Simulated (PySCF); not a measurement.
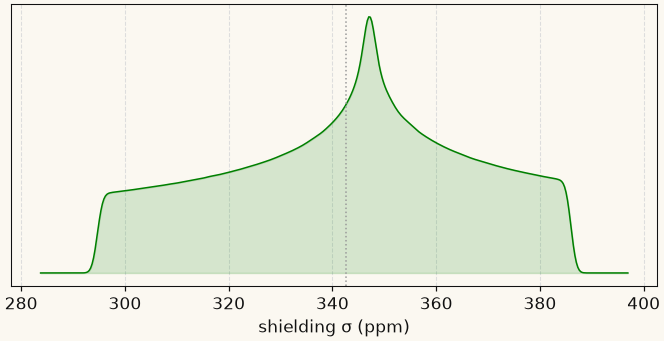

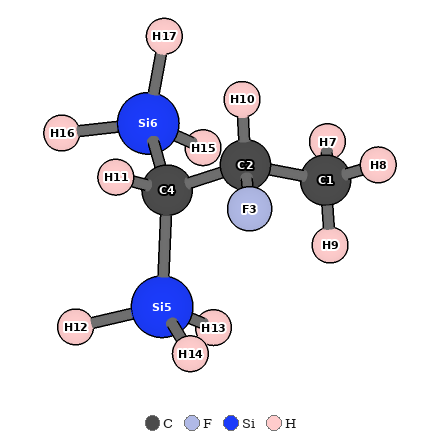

Static powder pattern (¹⁹F) from GIAO shielding tensors of C₃H₁₁FSi₂, SMILES C[C@H](F)C([SiH3])[SiH3], PBE0/pcSseg-1, PySCF, at a GFN2-xTB geometry (no frequency check); absolute shielding, one fixed geometry of the isolated molecule without any motion, no dipolar terms. The dotted line is the isotropic value; skew is 3(σiso − σ22)/span.

Q: The pattern belongs to F3. Give the principal values, span and skew.

A: F3: σ11, σ22, σ33 = 295, 347, 386 ppm, isotropic 343, span 91 ppm, skew −0.15.

Known limits of this run: the tight-binding geometry is rougher than a DFT one and adds to the error; one conformer of a flexible molecule.

The PBE0/pcSseg-1 NMR shielding run behind this (17 atoms in its input) took 18 s of wall time on one thread of Intel Xeon 6975P-C, with a peak memory of 0.78 GiB. The host was shared with other jobs, which can slow a run.
